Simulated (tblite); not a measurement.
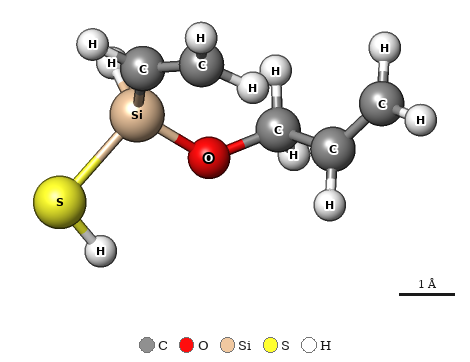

*The structure (ball-and-stick view, seen at a tilt).*

## Frequency calculation, with input and output: C5H10OSSi

C5H10OSSi, computed with GFN2-xTB harmonic vibrations, gas phase (tblite 0.8.0).

It belongs to a series of runs on one base structure; here: H on O replaced by allyl.

## The program's output
```
mode    cm-1     km/mol
  1      21.3      0.75
  2      42.1      0.14
  3      63.3      0.52
  4      80.1      6.02
  5      96.2     27.74
  6     111.5      4.37
  7     135.9      5.50
  8     180.4     10.82
  9     251.5      9.07
 10     318.1      1.26
 11     364.1     23.20
 12     425.7      1.73
 13     481.3     25.09
 14     531.6     46.71
 15     601.2     16.74
 16     663.7    135.74
 17     668.4     25.97
 18     699.1    244.81
 19     732.1     88.16
 20     833.8    115.14
 21     902.6      6.29
 22     924.1      3.78
 23     925.0     15.44
 24     970.2      5.92
 25    1012.7      4.35
 26    1024.4     30.50
 27    1031.9     16.10
 28    1116.4    192.05
 29    1142.1     80.99
 30    1226.6     17.46
 31    1265.0      2.98
 32    1278.3      1.02
 33    1327.7      6.95
 34    1411.2      0.47
 35    1421.3      1.58
 36    1462.5      0.47
 37    1665.4     16.88
 38    1715.7      3.93
 39    2236.6    248.42
 40    2487.8     81.29
 41    2886.0     32.86
 42    2934.5     41.49
 43    3038.6     27.86
 44    3073.3     14.63
 45    3076.1     34.01
 46    3099.2     18.20
 47    3104.6     22.22
 48    3129.8     34.31
```

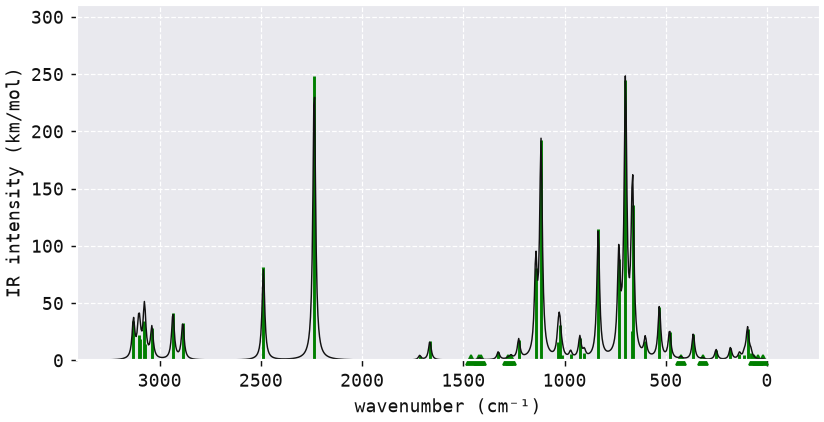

*Harmonic infrared spectrum, unscaled: sticks (degenerate modes added up, dark ones marked on the axis) with a Lorentzian envelope of 16 cm⁻¹ full width, scaled to the tallest stick.*

48 modes from 21 to 3130 cm⁻¹, none imaginary. The strongest line is at 2237 cm⁻¹ (248 km/mol).

This output came from the following input.

## Input file
```
{"job": {"kind": "ir", "xc": "GFN2-xTB", "basis": "xTB"}, "charge": 0, "multiplicity": 1}
C     -2.285900     1.058284     1.058811
C     -1.610487     1.097053    -0.073921
C     -1.308002    -0.103099    -0.916764
O      0.023147    -0.083506    -1.364798
Si     1.268698    -1.003269    -0.891276
S      2.821450    -0.296234    -2.195145
C      1.842734    -0.811700     0.890240
C      1.268903    -0.050557     1.810722
H     -2.668081     0.133064     1.458989
H     -2.493800     1.948199     1.627772
H     -1.222030     2.026903    -0.466372
H     -1.518361    -1.024510    -0.365307
H     -1.940127    -0.083171    -1.815299
H      1.009891    -2.413621    -1.187256
H      2.030279     0.416101    -2.979276
H      2.734329    -1.363341     1.162784
H      0.382769     0.526859     1.599393
H      1.655827     0.032864     2.815052
```

The first line tells a small driver script what to run in tblite; the rest is the geometry in Å.

Run as:
```bash
OMP_NUM_THREADS=1 python <driver script> task.json out
```

## Summary

| quantity | value |
| --- | --- |
| outcome | converged |
| total energy | −675.8939 eV |
| zero-point energy | 83.1880 kcal/mol |
| hardware | 1 CPU thread, shared host |
| wall time | 2.2 s |
| peak memory | 0.18 GiB |

Hardware: one thread of Intel Xeon at 2.5 GHz. The machine was shared with other jobs.
